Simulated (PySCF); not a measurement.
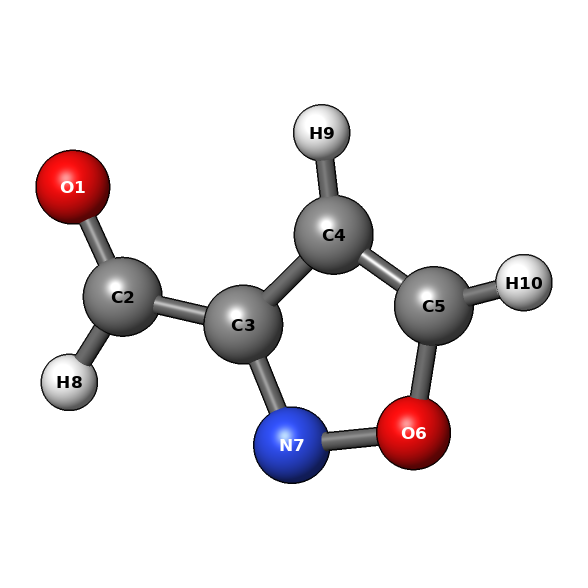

The species has charge −1 and is a spin doublet. Computed geometry: GFN2-xTB optimisation. No frequency run is at hand to confirm it as a minimum. Computed with UKS B3LYP, pcH-1 on C H N O, non-relativistic (PySCF 2.14.0). Fermi-contact and spin-dipolar terms alone, no spin-orbit part.

Question. Which nucleus has the largest dipolar (anisotropic) hyperfine coupling?

Answer. 17O at O1: principal values −93.1, 45.5, 47.5 MHz.

List the isotropic and dipolar parts for the nuclei with the largest dipolar parts, one of each equivalent set.

```json
{"atom": "O1", "isotope": "17O", "a_iso (MHz)": "−24.4", "dipolar part (MHz)": "−93.1, 45.5, 47.5"}
{"atom": "N7", "isotope": "14N", "a_iso (MHz)": "20.2", "dipolar part (MHz)": "−22.9, −21.3, 44.2"}
{"atom": "C2", "isotope": "13C", "a_iso (MHz)": "6.3", "dipolar part (MHz)": "−23.1, −19.3, 42.4"}
{"atom": "O6", "isotope": "17O", "a_iso (MHz)": "−14.0", "dipolar part (MHz)": "−40.2, 19.0, 21.3"}
{"atom": "H8", "isotope": "1H", "a_iso (MHz)": "−20.3", "dipolar part (MHz)": "−8.8, −3.3, 12.2"}
{"atom": "C3", "isotope": "13C", "a_iso (MHz)": "−18.7", "dipolar part (MHz)": "−7.8, −2.9, 10.7"}
{"atom": "H9", "isotope": "1H", "a_iso (MHz)": "−0.3", "dipolar part (MHz)": "−2.3, −0.6, 2.9"}
{"atom": "H10", "isotope": "1H", "a_iso (MHz)": "−0.8", "dipolar part (MHz)": "−1.6, −0.8, 2.4"}
```

Timing: the PySCF run behind this (10 atoms in its input) took 29 s of wall time on one thread of Arm Neoverse V2, with a peak memory of 0.81 GiB. The host was shared with other jobs.
